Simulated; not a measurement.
**CB: search for lower mean-field states in Python**

Wanted for CB: a search for lower mean-field states.

Computed with an electronic-structure code through its Python package. Level of theory: Hartree-Fock/def2-TZVP.

## 1. Starting point

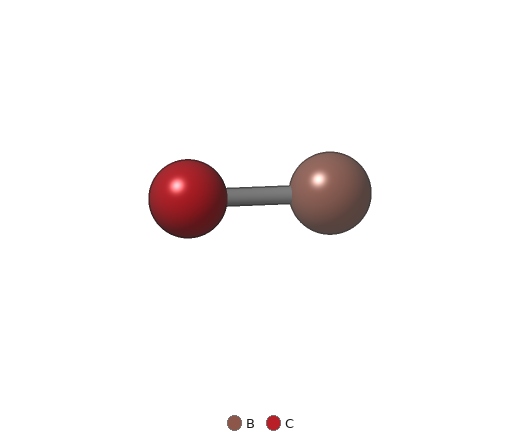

The starting structure, viewed from a chosen angle; boron brown, carbon red.

The script holds or builds the structure itself.

## 2. The script

Contents of states_cb.py:

```python
'''Does a wider search find a lower mean-field state of CB?'''

import dft
import numpy as np

cb = (
    dft.Crystal.molecule()
    .atom('B', (0.0, 0.0, 0.0))
    .atom('C', (0.0, 0.0, 1.525))
)
symbols = [site.symbol for site in cb.cartesian_sites]

start = np.array([site.position_ang for site in cb.cartesian_sites])
for factor in [1.0, 1.5]:
    xyz = (start - start.mean(axis=0)) * factor
    scaled = dft.Crystal.molecule()
    for symbol, place in zip(symbols, xyz):
        scaled = scaled.atom(symbol, place.tolist())
    model = (
        scaled.calculation()
        .basis(gaussian='def2-TZVP')
        .functional('hf')
        .spin('collinear', total=3)
    )
    for search in ('off', 'standard'):
        try:
            report = model.scf(lower_state_search=search).run().report
        except dft.DftError as error:
            print(f'x{factor} search {search}: {type(error).__name__}')
            continue
        state = report['mean_field']['state']
        print(f'all distances x{factor}, search {search:8s} E = {report["free_energy_ev"]:.5f} eV  <S^2> = {abs(state["spin_squared"]):.3f}  other states met: {len(report["mean_field"]["others"])}')
```

## 3. The run

Run with:

```sh
$ python states_cb.py
```

Standard output:

```text
all distances x1.0, search off      E = -1696.19772 eV  <S^2> = 3.757  other states met: 0
all distances x1.0, search standard E = -1696.19772 eV  <S^2> = 3.757  other states met: 5
all distances x1.5, search off      E = -1694.04926 eV  <S^2> = 3.788  other states met: 0
all distances x1.5, search standard E = -1694.04926 eV  <S^2> = 3.788  other states met: 5
```

Wall time 1.9 s (1 thread of Arm Neoverse V2, shared host); peak memory 0.17 GiB.

## 4. Run by run

One row for each of the 4 runs:

```csv
run,search,energy from run 2 (eV),<S²>,SCF cycles,CPU time (s)
1,off,0.0000,3.76,26,0.12
2,standard,0.0000,3.76,125,0.59
3,off,2.1485,3.79,17,0.11
4,standard,2.1485,3.79,173,0.69
```

## 5. Outcome

```
                       quantity  value
lower state found by the search   none
                  runs compared      4
```

**Reading.** The search finds no state below that of the single start. All 4 runs converged (17 to 173 cycles). Caveats:
- The count of other states can hold repeated and symmetry-equivalent ends of the search; scaling all distances is a test, and for more than two atoms no physical path.
- The run takes the species as open-shell (spin multiplicity 4), which needn't be its ground state.
- The spin state was assumed, and another may lie lower.
